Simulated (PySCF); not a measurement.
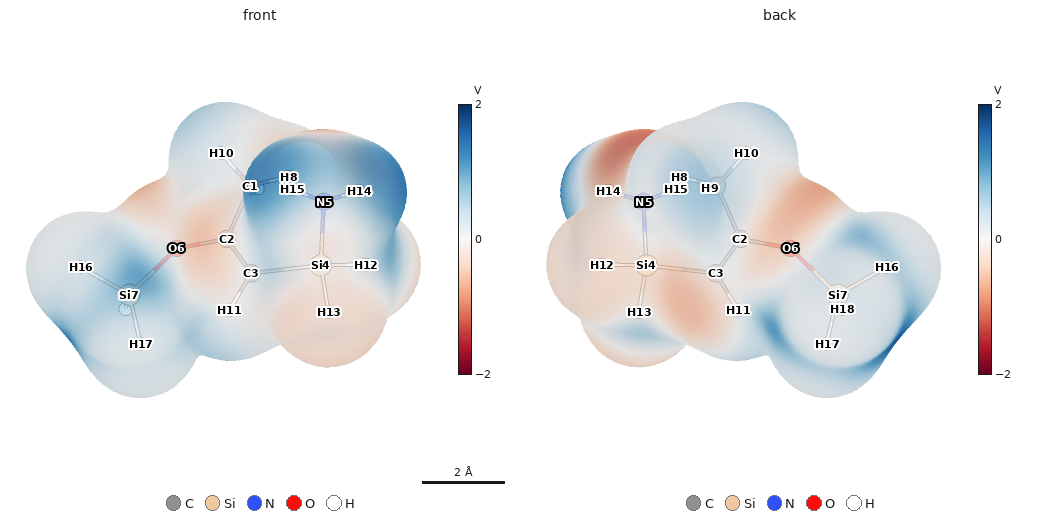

Figure. C$_{3}$H$_{11}$NOSi$_{2}$ (SMILES C/C(=C\[SiH2]N)O[SiH3]). The electrostatic potential painted on the density surface at 0.002 e/bohr³, seen from the front and from behind; the colour scale runs from red (negative) to blue (positive).

Geometry: GFN2-xTB.

The calculation used PySCF, PBE/pcSseg-1, SCF density, gas phase, non-relativistic.

The calculation's input:

```
{"job": {"kind": "nmr", "xc": "PBE", "basis": "pcSseg-1", "pop": false}, "charge": 0, "multiplicity": 1}
C      0.055466    -1.448557     1.022381
C      0.554337    -0.253986     0.269222
C     -0.127832     0.412514    -0.656647
Si    -1.844754     0.020868    -1.285917
N     -2.901474    -0.099059     0.078134
O      1.812704     0.079648     0.649155
Si     3.009365     1.100046     0.279634
H     -0.985249    -1.639900     0.789860
H      0.656006    -2.319669     0.761486
H      0.168351    -1.277987     2.092293
H      0.379890     1.246596    -1.121894
H     -1.953223    -1.288568    -1.939113
H     -2.197806     1.074084    -2.255305
H     -3.870790    -0.316590    -0.089283
H     -2.834781     0.604506     0.796767
H      3.260344     1.821379     1.524752
H      2.700005     2.045428    -0.794223
H      4.119442     0.239247    -0.121302
```

Command:

```sh
OMP_NUM_THREADS=1 python ens_run.py task.json out
```

**Which sites attract a positive test charge, and which a negative one?**

A positive charge is drawn to the negative regions and a negative charge to the positive ones. The most negative region (about −1.1 V) lies over N5, the most positive (about +1.6 V) over Si7. N5 is a likely acceptor of a hydrogen bond.

The PBE/pcSseg-1 NMR shielding run behind this (18 atoms in its input) needed 43 s on one thread of Intel Xeon Platinum 8488C, with a peak memory of 0.71 GiB. The host was shared, so the time is rough.
